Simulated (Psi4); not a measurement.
# AlSi2H5O (SMILES [SiH3][Al]1[O][SiH2]1): a chain of runs, part 2 of 3

Psi4 1.11. Earlier steps stand in the parts before.

### Step 3. The doublet cation: the energy at UMP2/def2-SVPD (density fitting, density fitting for correlation) (run 2)

The input, alh5osi2.xyz:

```xyz
9
AlH5OSi2
Si    -0.669025     1.759175    -1.314225
Al    -0.070390    -0.104429     0.175127
O      1.349153    -1.181543     0.233250
Si     0.470826    -1.846348     1.594207
H     -1.994832     1.494102    -1.930386
H     -0.759660     3.012608    -0.521212
H      0.344974     1.928434    -2.385244
H      0.095495    -3.272007     1.412918
H      1.204120    -1.731807     2.880835
```

The input, calc.py:

```python
import psi4

psi4.set_memory(1600000000)
psi4.set_num_threads(1)
psi4.set_output_file('output.dat', False)

with open('alh5osi2.xyz') as f:
    atoms = ''.join(f.readlines()[2:])
mol = psi4.geometry('1 2\n' + atoms + 'symmetry c1')

psi4.set_options({
    'basis': 'def2-SVPD',
    'reference': 'uhf',
    'num_frozen_docc': 16,
})

e, wfn = psi4.energy("mp2", return_wfn=True)
print('E =', round(e, 9))
for k, v in sorted(psi4.core.scalar_variables().items()):
    print(f'{k:45s} {v:18.10f}')
```

The run is started by

```sh
$ python calc.py
```

output.dat, cut to the lines that bear on the results:

```text
[...]
  Running in c1 symmetry.
[...]
  Nuclear repulsion =  231.731523323714868
[...]
  Multiplicity = 2
[...]
  Nalpha       = 27
  Nbeta        = 26
[...]
    Number of basis functions: 135
[...]
   @DF-UHF iter   1:  -896.81169194804443   -6.13410e-01   3.98539e-03 ADIIS/DIIS
[...]
   @DF-UHF iter  17:  -896.99311398318446   -3.89946e-11   9.52154e-09 DIIS
[...]
   @S^2 Observed:                7.724208949E-01
[...]
  @DF-UHF Final Energy:  -896.99311398318446
   => Energetics <=
    Nuclear Repulsion Energy =            231.7315233237148675
    One-Electron Energy =               -1696.0065695782250259
    Two-Electron Energy =                 567.2819322713257861
    Total Energy =                       -896.9931139831844575
  UHF NO Occupations:
  HONO-2 :   25  A 1.9983176
  HONO-1 :   26  A 1.9915787
[...]
```

Standard output:

```text
E = -897.431065218
CURRENT CORRELATION ENERGY                         -0.4379512346
CURRENT ENERGY                                   -897.4310652178
CURRENT REFERENCE ENERGY                         -896.9931139832
CUSTOM SCS-MP2 CORRELATION ENERGY                  -0.4440447122
CUSTOM SCS-MP2 TOTAL ENERGY                      -897.4371586954
DD SOLVATION ENERGY                                 0.0000000000
HF KINETIC ENERGY                                 896.2080846537
HF POTENTIAL ENERGY                             -1793.2011986369
HF TOTAL ENERGY                                  -896.9931139832
HF VIRIAL RATIO                                     2.0008759454
MP2 CORRELATION ENERGY                             -0.4379512346
MP2 DOUBLES ENERGY                                 -0.4379512346
MP2 OPPOSITE-SPIN CORRELATION ENERGY               -0.3439165008
MP2 SAME-SPIN CORRELATION ENERGY                   -0.0940347339
MP2 SINGLES ENERGY                                 -0.0000000000
MP2 TOTAL ENERGY                                 -897.4310652178
NUCLEAR REPULSION ENERGY                          231.7315233237
ONE-ELECTRON ENERGY                             -1696.0065695782
PCM POLARIZATION ENERGY                             0.0000000000
PE ENERGY                                           0.0000000000
SCF ITERATION ENERGY                             -896.9931139832
SCF ITERATIONS                                     17.0000000000
SCF TOTAL ENERGY                                 -896.9931139832
SCS-MP2 CORRELATION ENERGY                         -0.4440447122
SCS-MP2 TOTAL ENERGY                             -897.4371586954
TWO-ELECTRON ENERGY                               567.2819322713
```

Wall time 5.4 s (1 thread of Intel Xeon Platinum 8259CL at 2.50GHz (Skylake/Cascade Lake), shared host); peak memory 0.27 GiB.

### Step 4. The doublet cation: a structure relaxation at UMP2/def2-SVPD (density fitting, density fitting for correlation) (run 3)

The input, alh5osi2.inp:

```
memory 1600 mb

molecule geom {
  1 2
  Si    -0.669025     1.759175    -1.314225
  Al    -0.070390    -0.104429     0.175127
  O      1.349153    -1.181543     0.233250
  Si     0.470826    -1.846348     1.594207
  H     -1.994832     1.494102    -1.930386
  H     -0.759660     3.012608    -0.521212
  H      0.344974     1.928434    -2.385244
  H      0.095495    -3.272007     1.412918
  H      1.204120    -1.731807     2.880835
  units angstrom
  symmetry c1
}

set globals {
  basis def2-SVPD
  reference uhf
  geom_maxiter 50
  num_frozen_docc 16
}

e, wfn = optimize("mp2", return_wfn=True)
print_variables()
```

The run is started by

```sh
$ psi4 -i alh5osi2.inp -o alh5osi2.out -n 1
```

alh5osi2.out:

```text
Psi4 1.11 release

gradient() will perform analytic gradient computation.
    For method 'MP2', SCF Algorithm Type (re)set to DISK_DF.

   => Loading Basis Set <=

    Name: DEF2-SVPD
    Role: ORBITAL
    Keyword: BASIS

         ---------------------------------------------------------
                                   SCF
                              UHF Reference
                        1 Threads,   1525 MiB Core
         ---------------------------------------------------------

  ==> Geometry <==

    Molecular point group: c1
    Full point group: C1

    Geometry (in Angstrom), charge = 1, multiplicity = 2:

       Center              X                  Y                   Z               Mass
    ------------   -----------------  -----------------  -----------------  -----------------
         SI          -0.794223046049     1.977629949724    -1.465632069177    27.976926534650
         AL          -0.195588046049     0.114025949724     0.023719930823    26.981538530000
         O            1.223954953951    -0.963088050276     0.081842930823    15.994914619570
[... 5 lines of this table left out ...]
         H            1.078921953951    -1.513352050276     2.729427930823     1.007825032230

  Running in c1 symmetry.

  Rotational constants: A =      0.53196  B =      0.04277  C =      0.04070 [cm^-1]
  Rotational constants: A =  15947.72370  B =   1282.30243  C =   1220.29956 [MHz]
  Nuclear repulsion =  231.731523323714868

  Charge       = 1
  Multiplicity = 2
  Electrons    = 53
  Nalpha       = 27
  Nbeta        = 26

  ==> Algorithm <==

  SCF Algorithm Type is DISK_DF.
  DIIS enabled.
  MOM disabled.
  Fractional occupation disabled.
  Guess Type is SAD.
  Energy threshold   = 1.00e-10
  Density threshold  = 1.00e-10
  Integral threshold = 1.00e-12

  ==> Primary Basis <==

  Basis Set: DEF2-SVPD
    Blend: DEF2-SVPD
    Number of shells: 59
    Number of basis functions: 135
    Number of Cartesian functions: 143
    Spherical Harmonics?: true
    Max angular momentum: 2

   => Loading Basis Set <=

    Name: (DEF2-SVPD AUX)
    Role: JKFIT
    Keyword: DF_BASIS_SCF

  ==> Integral Setup <==

  ==> DiskDFJK: Density-Fitted J/K Matrices <==

    J tasked:                  Yes
    K tasked:                  Yes
    wK tasked:                  No
    Integrals threads:           1
    Memory [MiB]:             1144
    Algorithm:                Core
    Integral Cache:           SAVE
    Schwarz Cutoff:          1E-12
    Fitting Condition:       1E-10

   => Auxiliary Basis Set <=

  Basis Set: (DEF2-SVPD AUX)
    Blend: DEF2-UNIVERSAL-JKFIT
    Number of shells: 169
    Number of basis functions: 551
    Number of Cartesian functions: 658
    Spherical Harmonics?: true
    Max angular momentum: 4

  Minimum eigenvalue in the overlap matrix is 3.0528769808E-04.
  Reciprocal condition number of the overlap matrix is 3.9893887233E-05.
    Using symmetric orthogonalization.

  ==> Pre-Iterations <==

  SCF Guess: Superposition of Atomic Densities via on-the-fly atomic UHF (no occupation information).

   -------------------------
    Irrep   Nso     Nmo
   -------------------------
     A        135     135
   -------------------------
    Total     135     135
   -------------------------

  ==> Iterations <==

                           Total Energy        Delta E     RMS |[F,P]|

   @DF-UHF iter SAD:  -896.19828204220141   -8.96198e+02   0.00000e+00
   @DF-UHF iter   1:  -896.81169194804374   -6.13410e-01   3.98539e-03 ADIIS/DIIS
   @DF-UHF iter   2:  -896.87525724500335   -6.35653e-02   3.83852e-03 ADIIS/DIIS
   @DF-UHF iter   3:  -896.98700772237362   -1.11750e-01   4.14887e-04 ADIIS/DIIS
   @DF-UHF iter   4:  -896.99198374344996   -4.97602e-03   1.18168e-04 ADIIS/DIIS
   @DF-UHF iter   5:  -896.99253871313965   -5.54970e-04   6.77909e-05 DIIS
   @DF-UHF iter   6:  -896.99278001859579   -2.41305e-04   4.83714e-05 DIIS
   @DF-UHF iter   7:  -896.99300641084074   -2.26392e-04   2.66943e-05 DIIS
   @DF-UHF iter   8:  -896.99309619394273   -8.97831e-05   1.12727e-05 DIIS
   @DF-UHF iter   9:  -896.99311074400555   -1.45501e-05   4.81711e-06 DIIS
   @DF-UHF iter  10:  -896.99311324955306   -2.50555e-06   2.23000e-06 DIIS
   @DF-UHF iter  11:  -896.99311374939225   -4.99839e-07   1.25639e-06 DIIS
   @DF-UHF iter  12:  -896.99311393934477   -1.89953e-07   5.71396e-07 DIIS
   @DF-UHF iter  13:  -896.99311397751683   -3.81721e-08   2.29328e-07 DIIS
   @DF-UHF iter  14:  -896.99311398229145   -4.77462e-09   9.97119e-08 DIIS
   @DF-UHF iter  15:  -896.99311398296913   -6.77687e-10   5.78393e-08 DIIS
   @DF-UHF iter  16:  -896.99311398314455   -1.75419e-10   2.50369e-08 DIIS
   @DF-UHF iter  17:  -896.99311398318468   -4.01315e-11   9.52154e-09 DIIS
   @DF-UHF iter  18:  -896.99311398319037   -5.68434e-12   4.18001e-09 DIIS
   @DF-UHF iter  19:  -896.99311398319094   -5.68434e-13   1.76651e-09 DIIS
   @DF-UHF iter  20:  -896.99311398319219   -1.25056e-12   6.69708e-10 DIIS
   @DF-UHF iter  21:  -896.99311398319151    6.82121e-13   3.38060e-10 DIIS
   @DF-UHF iter  22:  -896.99311398319264   -1.13687e-12   1.05437e-10 DIIS
   @DF-UHF iter  23:  -896.99311398319276   -1.13687e-13   4.25565e-11 DIIS
  Energy and wave function converged.

  ==> Post-Iterations <==

   @Spin Contamination Metric:   2.242066044E-02
   @S^2 Expected:                7.500000000E-01
   @S^2 Observed:                7.724206604E-01
   @S   Expected:                5.000000000E-01
   @S   Observed:                5.000000000E-01

    Orbital Energies [Eh]
    ---------------------

    Alpha Occupied:

[... 31 lines left out ...]
    Final Occupation by Irrep:
[... 91 lines left out ...]
  E_CONVERGENCE                 => 1e-08           !
[... 126 lines left out ...]
	DF-SCS-MP2 Total Energy (a.u.)     :  -897.43715869663140
[... 206 lines left out ...]
   @DF-UHF iter   1:  -896.99902586516021   -2.81366e-01   9.30844e-04 ADIIS/DIIS
[... 9 lines left out ...]
   @DF-UHF iter  11:  -897.01903927179501   -5.03724e-08   4.02255e-07 DIIS
[... 9 lines left out ...]
   @DF-UHF iter  21:  -897.01903929035166   -5.68434e-13   1.70906e-10 DIIS
[... 22 lines left out ...]
    Nuclear Repulsion Energy =            230.3737328799919624
[... 99 lines left out ...]
  MAX_MOGRAD_CONVERGENCE        => (empty)
[... 109 lines left out ...]
	DF-SCS(N)-MP2 Total Energy (a.u.)  :  -897.18282786307100
[... 175 lines left out ...]
   @DF-UHF iter   3:  -897.02791782047984   -1.15985e-04   4.00823e-05 DIIS
[... 9 lines left out ...]
   @DF-UHF iter  13:  -897.02797561054444   -2.58069e-11   8.89187e-09 DIIS
[... 12 lines left out ...]
   @S^2 Observed:                7.587465130E-01
[... 42 lines left out ...]
 Dipole Y            :         -2.1904225            2.3599285            0.1695060
[... 144 lines left out ...]
	Warning: cc_lambda option is changed to TRUE
[... 135 lines left out ...]
	  Convergence Criteria     1.00e-06 *    3.00e-04 *             o    1.20e-03 *             o
[... 81 lines left out ...]
   @DF-UHF iter   8:  -897.02954160912691   -3.18087e-08   2.27675e-07 DIIS
[... 9 lines left out ...]
   @DF-UHF iter  18:  -897.02954161469575   -1.59162e-12   6.00657e-11 DIIS
[... 22 lines left out ...]
    One-Electron Energy =               -1687.5825212690238004
[... 100 lines left out ...]
  MBIS_D_CONVERGENCE            => (empty)
[... 109 lines left out ...]
	DF-MP2 Total Energy (a.u.)         :  -897.46096673085106
[... 174 lines left out ...]
   @DF-UHF iter   4:  -897.03031011466499   -9.62790e-06   6.27293e-06 DIIS
[... 9 lines left out ...]
   @DF-UHF iter  14:  -897.03031445593467   -1.47793e-12   1.49403e-09 DIIS
[... 12 lines left out ...]
   @S   Observed:                5.000000000E-01
[... 83 lines left out ...]
  DIE_IF_NOT_CONVERGED          => (empty)
[... 103 lines left out ...]
	For this energy convergence, default residual convergence is:     3.16e-07
[... 207 lines left out ...]
   @DF-UHF iter   0:  -897.02581685723396   -8.97026e+02   5.29892e-04
[... 9 lines left out ...]
   @DF-UHF iter  10:  -897.03085716285727   -8.24230e-10   3.81385e-08 DIIS
[... 12 lines left out ...]
   @Spin Contamination Metric:   7.296414710E-03
[... 19 lines left out ...]
    Total Energy =                       -897.0308571630462211
[... 143 lines left out ...]
  MBIS_D_CONVERGENCE            => (empty)
[... 109 lines left out ...]
	DF-MP2 Total Energy (a.u.)         :  -897.46268916464101
[... 174 lines left out ...]
   @DF-UHF iter   4:  -897.03274319107391   -4.95026e-07   1.48468e-06 DIIS
[... 9 lines left out ...]
   @DF-UHF iter  14:  -897.03274338738800    1.36424e-12   1.93916e-10 DIIS
[... 22 lines left out ...]
    Nuclear Repulsion Energy =            224.9122161228658285
[... 99 lines left out ...]
  MAX_MOGRAD_CONVERGENCE        => (empty)
[... 109 lines left out ...]
	DF-SCS(N)-MP2 Total Energy (a.u.)  :  -897.19402597098929
[... 175 lines left out ...]
   @DF-UHF iter   3:  -897.03275336169668   -5.88231e-07   2.37739e-06 DIIS
[... 9 lines left out ...]
   @DF-UHF iter  13:  -897.03275349256307    1.25056e-12   1.67391e-10 DIIS
[... 22 lines left out ...]
    Nuclear Repulsion Energy =            224.8873592409404694
[... 99 lines left out ...]
  MAX_MOGRAD_CONVERGENCE        => (empty)
[... 109 lines left out ...]
	DF-SCS(N)-MP2 Total Energy (a.u.)  :  -897.19402832962703
[... 175 lines left out ...]
   @DF-UHF iter   3:  -897.03275890659768   -3.19487e-07   1.34462e-06 DIIS
[... 9 lines left out ...]
   @DF-UHF iter  13:  -897.03275894077740    9.09495e-13   7.39551e-11 DIIS
[... 58 lines left out ...]
    One-Electron Energy =               -1682.7205097863152332
[... 100 lines left out ...]
  MBIS_D_CONVERGENCE            => (empty)
[... 109 lines left out ...]
	DF-MP2 Total Energy (a.u.)         :  -897.46269733497672
[... 22 lines left out ...]
	Computing the relaxed PDMs and GFM...

	total time  =         10 seconds =       0.17 minutes

	Forming Gamma^tilde...
	Backtransforming OPDM, TPDM, and GFM to the AO basis...

	total time  =          3 seconds =       0.05 minutes
    Molecular point group: c1
    Full point group: C1

    Geometry (in Bohr), charge = 1, multiplicity = 2:

       Center              X                  Y                   Z
    ------------   -----------------  -----------------  -----------------
         SI          -1.625875998513     4.057264546595    -2.741105736259
         AL           0.067820266645     0.286314897232    -0.539968736290
         O            1.721850089805    -2.412770982438     0.199595364289
[... 5 lines of this table left out ...]
         H            2.660414865683    -2.808809009226     5.126539444577

  -Total gradient:
     Atom            X                  Y                   Z
    ------   -----------------  -----------------  -----------------
       1        0.000002065715     0.000000934662     0.000001527642
       2       -0.000008957066    -0.000004902186     0.000014317032
       3        0.000014479212    -0.000013895932     0.000006710534
[... 5 lines of this table left out ...]
       9       -0.000000288675     0.000005309430    -0.000000164143

    			-----------------------------------------

    			 OPTKING 3.0: for geometry optimizations

    			        with contributions from

    			-----------------------------------------

	                            ===> Fragment 1 <==

	 Z (Atomic Numbers)          Masses                          Geom
	      14.000000            27.976927         -1.62587600  4.05726455 -2.74110574
	      13.000000            26.981539          0.06782027  0.28631490 -0.53996874
	       8.000000            15.994915          1.72185009 -2.41277098  0.19959536
[... 5 lines of this table left out ...]
	       1.000000             1.007825          2.66041487 -2.80880901  5.12653944

	 - Coordinate -           - BOHR/RAD -       - ANG/DEG -
	 R(1,2)           =         4.683340           2.478317
	 R(1,5)           =         2.788469           1.475595
	 R(1,6)           =         2.788535           1.475629
[... 30 lines of this table left out ...]
	 D(3,2,4,9)       =         1.559573          89.356978

	        --- Internal Coordinate Step in ANG or DEG, aJ/ANG or AJ/DEG ---
	-------------------------------------------------------------------------------
	           Coordinate      Previous         Force          Change          New
	           ----------      --------        ------          ------        ------
	               R(1,2)       2.47832       -0.00003       -0.00007       2.47824
	               R(1,5)       1.47559       -0.00000       -0.00000       1.47559
	               R(1,6)       1.47563       -0.00000        0.00000       1.47563
[... 30 lines of this table left out ...]
	           D(3,2,4,9)      89.35698       -0.00000       -0.03161      89.32537
	-------------------------------------------------------------------------------

	                                 ==> Convergence Check <==

	Measures of convergence in internal coordinates in au.

	Criteria marked as inactive (o), active & met (*), and active & unmet ( ).

	----------------------------------------------------------------------------------------------
	   Step    Total Energy     Delta E     Max Force     RMS Force      Max Disp      RMS Disp
	----------------------------------------------------------------------------------------------
	  Convergence Criteria     1.00e-06 *    3.00e-04 *             o    1.20e-03 *             o
	----------------------------------------------------------------------------------------------
	    13    -897.46269733   -1.84e-07 *    1.70e-05 *    6.66e-06 o    2.95e-03      9.30e-04 o  ~
	----------------------------------------------------------------------------------------------

Next Geometry in Ang
	Fragment 1 (Ang)

	   Si  -0.8605483131   2.1469099869  -1.4506953103
	   Al   0.0359992445   0.1514740322  -0.2861658415
	    O   0.9115741501  -1.2762059742   0.1061635893
[... 5 lines of this table left out ...]
	    H   1.4073680636  -1.4858519070   2.7134087039

    Final optimized geometry and variables:
    Molecular point group: c1
    Full point group: C1

    Geometry (in Angstrom), charge = 1, multiplicity = 2:

    SI          -0.860376525789     2.147011935717    -1.450530687665
    AL           0.035888939530     0.151511318690    -0.285739149719
    O            0.911163827715    -1.276783418472     0.105621318137
[... 5 lines of this table left out ...]
    H            1.407830917847    -1.486357716807     2.712847843671

  Variable Map:
  ----------------------------------------------------------------------------
  "CURRENT CORRELATION ENERGY"           =>      -0.429938394199
  "CURRENT ENERGY"                       =>    -897.462697334977
  "CURRENT REFERENCE ENERGY"             =>    -897.032758940777
  "DD SOLVATION ENERGY"                  =>       0.000000000000
  "HF KINETIC ENERGY"                    =>     896.130046843666
  "HF POTENTIAL ENERGY"                  =>   -1793.162805784444
  "HF TOTAL ENERGY"                      =>    -897.032758940777
  "HF VIRIAL RATIO"                      =>       2.001007344972
  "MP2 CORRELATION ENERGY"               =>      -0.429938394199
  "MP2 DOUBLES ENERGY"                   =>      -0.429938394199
  "MP2 OPPOSITE-SPIN CORRELATION ENERGY" =>      -0.338307067423
  "MP2 SAME-SPIN CORRELATION ENERGY"     =>      -0.091631326776
  "MP2 SINGLES ENERGY"                   =>       0.000000000000
  "MP2 TOTAL ENERGY"                     =>    -897.462697334977
  "NUCLEAR REPULSION ENERGY"             =>     224.880289726685
  "ONE-ELECTRON ENERGY"                  =>   -1682.720509786315
  "OPTIMIZATION ITERATIONS"              =>      13.000000000000
  "PCM POLARIZATION ENERGY"              =>       0.000000000000
  "PE ENERGY"                            =>       0.000000000000
  "SCF ITERATION ENERGY"                 =>    -897.032758940777
  "SCF ITERATIONS"                       =>      13.000000000000
  "SCF TOTAL ENERGY"                     =>    -897.032758940777
  "SCS(N)-MP2 CORRELATION ENERGY"        =>      -0.161271135126
  "SCS(N)-MP2 TOTAL ENERGY"              =>    -897.194030075903
  "SCS-MP2 CORRELATION ENERGY"           =>      -0.436512256500
  "SCS-MP2 TOTAL ENERGY"                 =>    -897.469271197278
  "SOS-MP2 CORRELATION ENERGY"           =>      -0.439799187651
  "SOS-MP2 TOTAL ENERGY"                 =>    -897.472558128428
  "TWO-ELECTRON ENERGY"                  =>     560.807461118853

  Array Variable Map:
  ----------------------------------------------------------------------------
  "CURRENT DIPOLE"                       =>      -0.498115223033 ... 0.020722191481 1 by 3
  "CURRENT GRADIENT"                     =>       0.000002065715 ... -0.000000164143 9 by 3
  "MP2 TOTAL GRADIENT"                   =>       0.000002065715 ... -0.000000164143 9 by 3
  "SCF DIPOLE"                           =>      -0.498115223033 ... 0.020722191481 1 by 3
  "SCF TOTAL ENERGIES"                   =>    -897.032540224142 ... -897.032758940777 1 by 14

    Psi4 run time: 0:04:21.66

[set-up sections that repeat, and orbital energies of the middle runs, are left out above]
```

On the terminal:

```text
Optimizer: Optimization complete!
```

It took 4.4 min on 1 thread of Intel Xeon Platinum 8259CL at 2.50GHz (Skylake/Cascade Lake), shared host; peak memory 0.75 GiB.

Steps, from the record of the run:

| step | energy from the first frame kept (eV) | largest force (eV/Å) |
| --- | --- | --- |
| 0 | 0.0000 | 4.1585 |
| 1 | -0.6117 | 1.5367 |
| 2 | -0.7838 | 0.7073 |
| 3 | -0.8137 | 0.3721 |
| 4 | -0.8284 | 0.2075 |
| 5 | -0.8371 | 0.1624 |
| 6 | -0.8460 | 0.1141 |
| 7 | -0.8547 | 0.0624 |
| 8 | -0.8593 | 0.0381 |
| 9 | -0.8605 | 0.0300 |
| 10 | -0.8607 | 0.0168 |
| 11 | -0.8607 | 0.0062 |
| 12 | -0.8608 | 0.0011 |

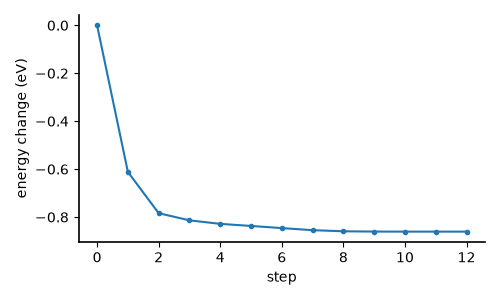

Energy along the run.

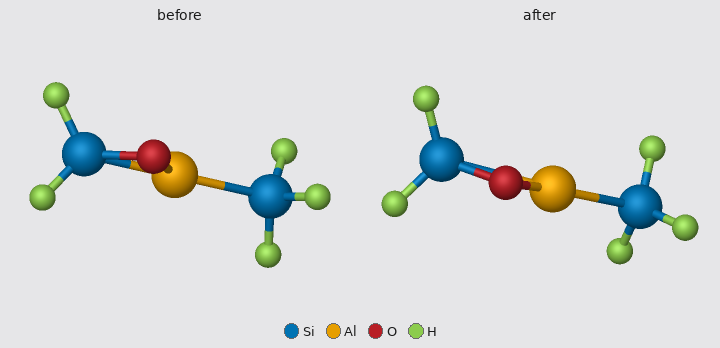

Before and after, at one scale.

After the run. Bond lengths: Si1–Al2 2.478 Å, Al2–O3 1.720 Å, O3–Si4 1.708 Å, Si1–H5 1.476 Å, Si1–H6 1.476 Å, Si1–H7 1.476 Å, Si4–H8 1.471 Å, Si4–H9 1.471 Å. Some angles: Si1–Al2–O3 163.6°, Al2–O3–Si4 104.0°, Al2–Si1–H5 103.7°, Al2–Si1–H6 103.7°, Al2–Si1–H7 104.3°, O3–Si4–H8 113.6°, O3–Si4–H9 113.6°, H5–Si1–H6 114.2°, H5–Si1–H7 114.5°, H6–Si1–H7 114.5°.

[end of part 2 of 3]
